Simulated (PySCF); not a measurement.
## Electronic structure of C₅H₉ClO₃Si in real space

```xyz
19

C     2.7619   -1.2353   -0.0306
C     2.1646    0.1274    0.1591
O     2.4595    0.9150    1.0134
O     1.2329    0.3720   -0.7876
C     0.5699    1.6255   -0.7535
C    -0.9030    1.3918   -0.5103
O    -1.7209    2.2730   -0.5986
Si   -1.3165   -0.4366   -0.0656
C    -3.1880   -0.4615    0.2896
Cl   -3.6605   -2.1281    0.7214
H     1.9790   -1.9518   -0.2602
H     3.3035   -1.5267    0.8638
H     3.4532   -1.2010   -0.8701
H     0.7332    2.1392   -1.7053
H     0.9826    2.2393    0.0578
H    -0.5837   -0.8296    1.1379
H    -1.0123   -1.2958   -1.2089
H    -3.4748    0.1717    1.1268
H    -3.7904   -0.1791   -0.5713
```

Geometry: GFN2-xTB.

The calculation used PySCF, PBE0/pcSseg-1, SCF density, gas phase, non-relativistic.

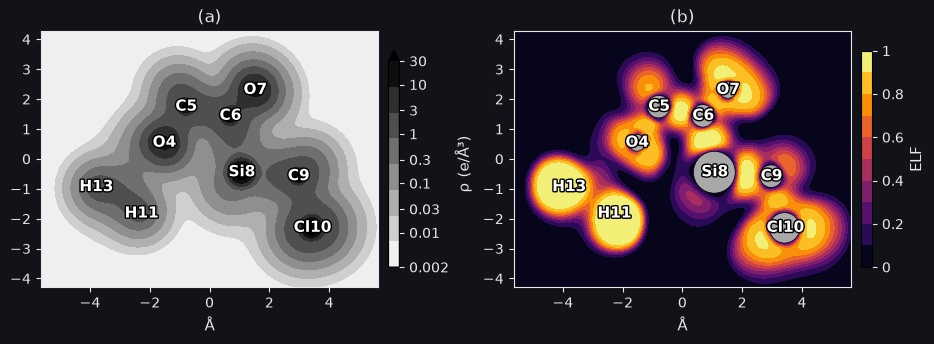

Figure 1. (a) total electron density; (b) ELF on the plane of atoms Si8, C9 and Cl10. Grey discs cover the atomic cores in the ELF map.

### What does the map show?

- Atoms in the plane: O, C, Si, Cl and H.
- C–O (1.21 Å): ρ at the midpoint is about 3.3 e/Å³; the ELF peaks at about 0.85 between the atoms; a short, multiple covalent bond.
- C–C (1.51 Å): ρ at the midpoint is about 1.8 e/Å³; the ELF peaks at about 0.95 between the atoms; a covalent bond.
- C–Cl (1.79 Å): the density is about 1.3 e/Å³ at the midpoint; the ELF peaks at about 0.90 between the atoms, as expected for a shared electron pair.
- C–Si (1.91 Å): ρ is about 0.93 e/Å³ halfway; the ELF peaks at about 0.95 between the atoms, as expected for a shared electron pair.
- The ELF also peaks beside Cl10 and O7, away from the bonds: lone-pair regions.

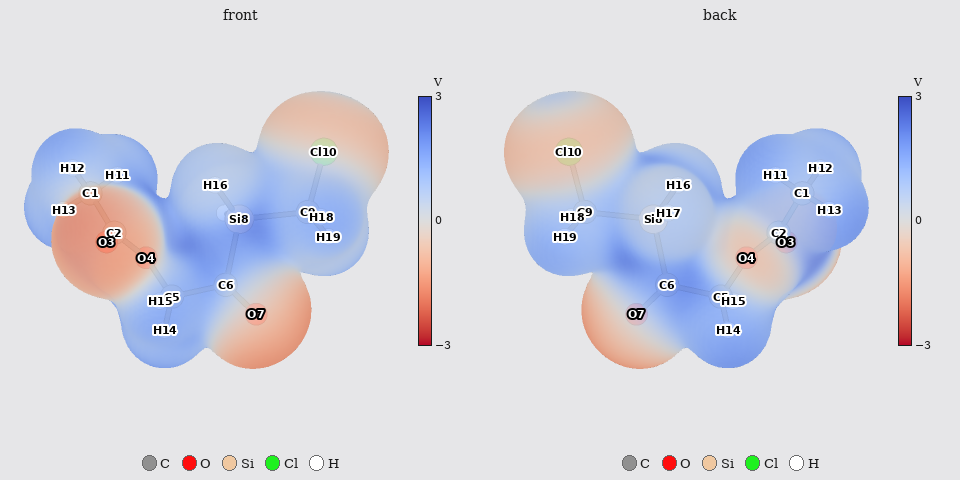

Figure 2. The molecular electrostatic potential painted on the density surface at 0.004 e/bohr³, seen from the front and from behind; red is negative and blue positive.

### Describe the electrostatic potential map.

The most negative region (about −1.5 V) lies over O3, the most positive (about +2.0 V) over C5, C6 and Si8. Cl10 shows a σ-hole: about +0.5 V at the tip opposite its bond, against about −0.6 V on its flanks. O3 is a likely acceptor of a hydrogen bond.

### How polar is the molecule by this calculation?

Its dipole moment is 2.83 D.

Time and hardware: the PBE0/pcSseg-1 NMR shielding run behind this (19 atoms in its input) took 90 s of wall time on one thread of Arm Neoverse V1, with a peak memory of 1.1 GiB. The host was shared with other jobs.
